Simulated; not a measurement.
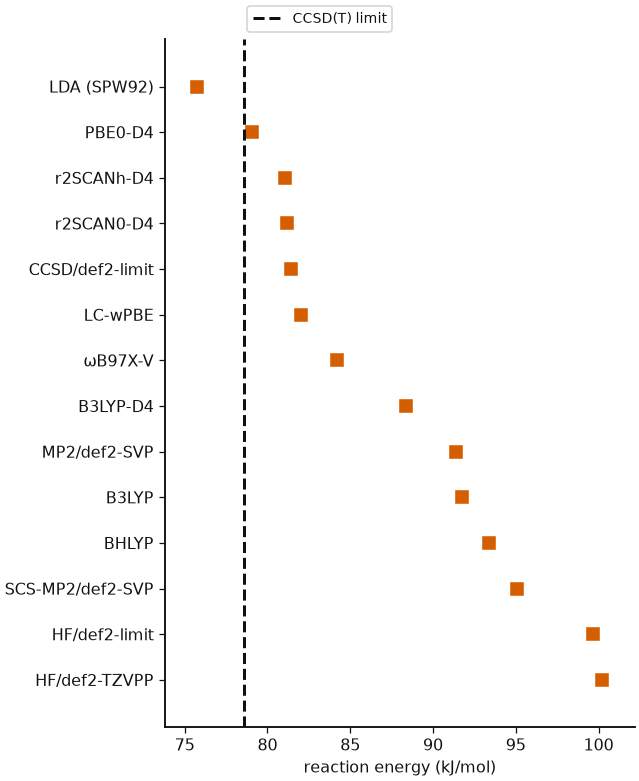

Electronic reaction energy of CH₅AlBN (B[N]1[CH2][AlH]1) + CH₆Si₂ (C1[SiH2][SiH2]1) → CH₇BSi₂ (BC1[SiH2][SiH2]1) + CH₄AlN ([CH2]1[NH][AlH]1) (SMILES in brackets) at several levels (functionals in def2-TZVPP unless a basis is named), isolated molecules at PBE0-D4 triple-zeta geometries, minima by their frequencies, no zero-point or thermal terms. The line is frozen-core CCSD(T) at the basis limit (MP2 extrapolated from triple and quadruple zeta, plus CCSD(T) less MP2 in a smaller set). No dispersion term is added to LC-wPBE, B3LYP and BHLYP. The distance of MP2/def2-SVP and SCS-MP2/def2-SVP to the limit includes basis error.

> What range do the values span, the line included?

From 75.8 kJ/mol (LDA (SPW92)) to 100.2 kJ/mol (HF/def2-TZVPP).

> Give the values.

| level | kJ/mol | less CCSD(T) limit |
| --- | --- | --- |
| LDA (SPW92) | 75.8 | −2.8 |
| PBE0-D4 | 79.1 | 0.5 |
| r2SCANh-D4 | 81.0 | 2.5 |
| r2SCAN0-D4 | 81.2 | 2.6 |
| CCSD/def2-limit | 81.4 | 2.9 |
| LC-wPBE | 82.0 | 3.5 |
| ωB97X-V | 84.2 | 5.6 |
| B3LYP-D4 | 88.4 | 9.8 |
| MP2/def2-SVP | 91.4 | 12.8 |
| B3LYP | 91.8 | 13.2 |
| BHLYP | 93.4 | 14.8 |
| SCS-MP2/def2-SVP | 95.1 | 16.5 |
| HF/def2-limit | 99.6 | 21.1 |
| HF/def2-TZVPP | 100.2 | 21.7 |
| CCSD(T) limit | 78.6 | 0.0 |
